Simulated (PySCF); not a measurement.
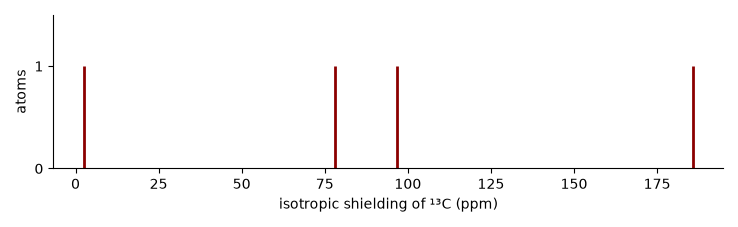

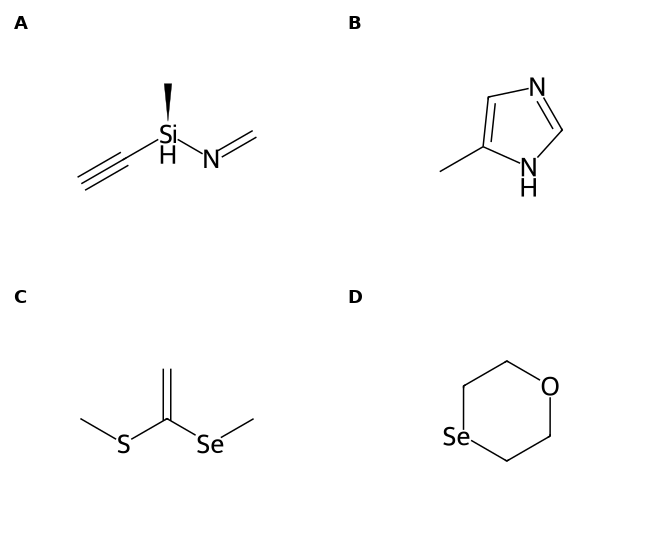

The sticks are computed shieldings of one of the molecules, for one fixed geometry (PBE0-D3(BJ)/def2-SVP) without averaging over rotations. Low shielding means a high chemical shift. Method: GIAO PBE0/pcSseg-1 NMR shielding, non-relativistic, IEF-PCM tetrahydrofuran (PySCF 2.14.0).

### Match the spectrum to a structure.

A, `C#C[Si@@H](C)N=C`. Its 4 C atoms give lines at 2.4, 78.0, 96.6, 185.8 ppm.

Time and hardware: 4 timed runs behind this (PBE0/pcSseg-1 NMR shielding; inputs of 12 to 14 atoms) took 23 s to 1.7 min of wall time each, on one thread (processor not recorded).
